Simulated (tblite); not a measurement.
**Geometry relaxation, with input and output: GeH₄**

- system: GeH₄, SMILES [GeH4]
- method: GFN2-xTB geometry optimisation, gas phase (tblite 0.8.0)

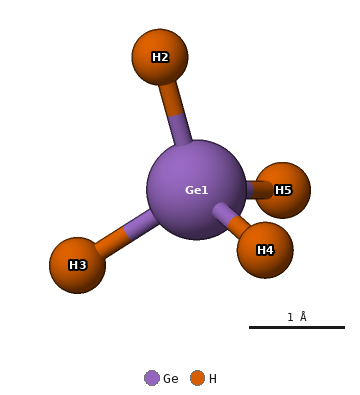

**Figure 1.** The input geometry (ball-and-stick view, seen at a tilt; atoms are numbered from 1 in the order of the input). Sticks mark near contacts.

The input:
```
{"job": {"kind": "relax", "xc": "GFN2-xTB", "basis": "xTB"}, "charge": 0, "multiplicity": 1}
Ge    -0.103196    -0.910847     0.412319
H      0.988454    -0.645250    -0.563473
H     -1.113010    -1.842748    -0.225689
H     -0.789833     0.376145     0.785903
H      0.459181    -1.541643     1.654387
```

The first line tells a small driver script what to run in tblite; the rest is the geometry in Å.

Machine: 1 CPU thread, shared host.

Run as:
```bash
OMP_NUM_THREADS=1 python <driver script> task.json out
```

What the program printed:
```
step      E/eV     max force
  0    -107.41253    0.461
  1    -107.41903    0.328
  2    -107.42646    0.192
  3    -107.42723    0.122
  4    -107.42776    0.022
  5    -107.42778    0.021
  6    -107.42796    0.010
  7    -107.42797    0.005
```

Trajectory as extended XYZ (Å, eV, eV/Å), 8 frames, from step=0 to step=7:
```
5
Properties=species:S:1:pos:R:3:forces:R:3 step=0 energy=-107.41253
Ge   -0.1032   -0.9108    0.4123   -0.3230  -0.1040   0.0720
H     0.9885   -0.6453   -0.5635   -0.0390   0.0080   0.0630
H    -1.1130   -1.8427   -0.2257    0.3030   0.2700   0.2180
H    -0.7898    0.3761    0.7859    0.1620  -0.2750  -0.1010
H     0.4592   -1.5416    1.6544   -0.1030   0.1010  -0.2520
5
Properties=species:S:1:pos:R:3:forces:R:3 step=1 energy=-107.41903
Ge   -0.1078   -0.9123    0.4133   -0.1600  -0.0530   0.0250
H     0.9879   -0.6451   -0.5626   -0.0830  -0.0040   0.0970
H    -1.1087   -1.8389   -0.2226    0.2110   0.1900   0.1640
H    -0.7875    0.3722    0.7845    0.1210  -0.2110  -0.0800
H     0.4577   -1.5402    1.6508   -0.0900   0.0780  -0.2060
5
Properties=species:S:1:pos:R:3:forces:R:3 step=2 energy=-107.42646
Ge   -0.1167   -0.9153    0.4148    0.1770   0.0640  -0.0410
H     0.9838   -0.6453   -0.5577   -0.1150  -0.0150   0.1150
H    -1.0974   -1.8288   -0.2139   -0.0330  -0.0300   0.0120
H    -0.7811    0.3611    0.7803    0.0100  -0.0260  -0.0210
H     0.4530   -1.5361    1.6400   -0.0370   0.0070  -0.0660
5
Properties=species:S:1:pos:R:3:forces:R:3 step=3 energy=-107.42723
Ge   -0.1149   -0.9146    0.4144    0.1120   0.0400  -0.0300
H     0.9821   -0.6455   -0.5559   -0.0690  -0.0040   0.0750
H    -1.0972   -1.8286   -0.2132   -0.0230  -0.0210   0.0160
H    -0.7806    0.3601    0.7797    0.0050  -0.0130  -0.0180
H     0.4523   -1.5358    1.6385   -0.0250  -0.0020  -0.0430
5
Properties=species:S:1:pos:R:3:forces:R:3 step=4 energy=-107.42776
Ge   -0.1119   -0.9135    0.4135   -0.0050   0.0000  -0.0040
H     0.9792   -0.6456   -0.5527    0.0140   0.0150   0.0010
H    -1.0968   -1.8283   -0.2117   -0.0050  -0.0060   0.0200
H    -0.7797    0.3585    0.7786   -0.0020   0.0080  -0.0110
H     0.4509   -1.5354    1.6357   -0.0030  -0.0170  -0.0060
5
Properties=species:S:1:pos:R:3:forces:R:3 step=5 energy=-107.42778
Ge   -0.1119   -0.9134    0.4135   -0.0040   0.0010  -0.0030
H     0.9794   -0.6454   -0.5527    0.0130   0.0140   0.0010
H    -1.0969   -1.8284   -0.2114   -0.0050  -0.0060   0.0190
H    -0.7798    0.3586    0.7785   -0.0010   0.0070  -0.0110
H     0.4508   -1.5357    1.6356   -0.0030  -0.0160  -0.0060
5
Properties=species:S:1:pos:R:3:forces:R:3 step=6 energy=-107.42796
Ge   -0.1117   -0.9127    0.4122    0.0030   0.0010   0.0090
H     0.9820   -0.6414   -0.5513   -0.0010   0.0020   0.0010
H    -1.0983   -1.8302   -0.2057   -0.0030  -0.0030  -0.0020
H    -0.7799    0.3601    0.7751    0.0020  -0.0010  -0.0030
H     0.4495   -1.5401    1.6331   -0.0010   0.0010  -0.0050
5
Properties=species:S:1:pos:R:3:forces:R:3 step=7 energy=-107.42797
Ge   -0.1116   -0.9127    0.4123    0.0010   0.0000   0.0050
H     0.9820   -0.6412   -0.5512   -0.0010   0.0010   0.0000
H    -1.0984   -1.8303   -0.2055   -0.0010  -0.0010  -0.0020
H    -0.7799    0.3601    0.7749    0.0010   0.0000  -0.0020
H     0.4494   -1.5402    1.6328    0.0000   0.0000  -0.0020
```

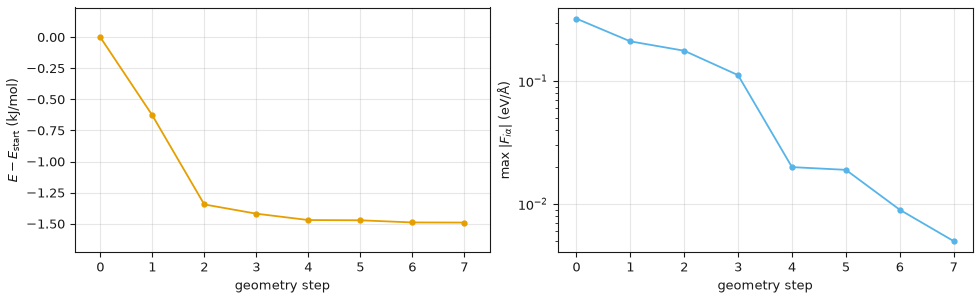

**Figure 2.** Progress of the relaxation, step by step (steps are counted from 0).

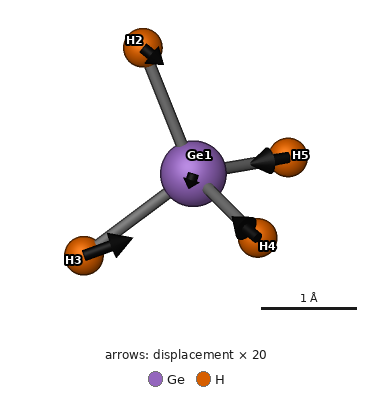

**Figure 3.** The starting structure with the displacements as black arrows, magnified 20 times (ball-and-stick view, seen at a tilt). The two geometries are laid on each other by the best rigid fit. H3 moves most after the best rigid fit: 0.028 Å. Largest moves by element: H 0.028 Å, Ge 0.009 Å. Among the contacts that change: Ge1–H3 1.515 → 1.482 Å, Ge1–H5 1.502 → 1.483 Å, Ge1–H2 1.488 → 1.483 Å. The energy falls by 1.49 kJ/mol in 7 geometry steps. The largest force component goes from 0.32 to 0.005 eV/Å. (Atoms are counted from 1 in the order of the input.)

Results in brief:

```csv
quantity,value
outcome,converged
total energy,−107.4280 eV
peak memory,0.18 GiB
```

The GFN2-xTB geometry optimisation behind this (5 atoms in its input) took 0.19 s of wall time on one thread of Arm Neoverse N1. The machine was shared, so the time is rough.
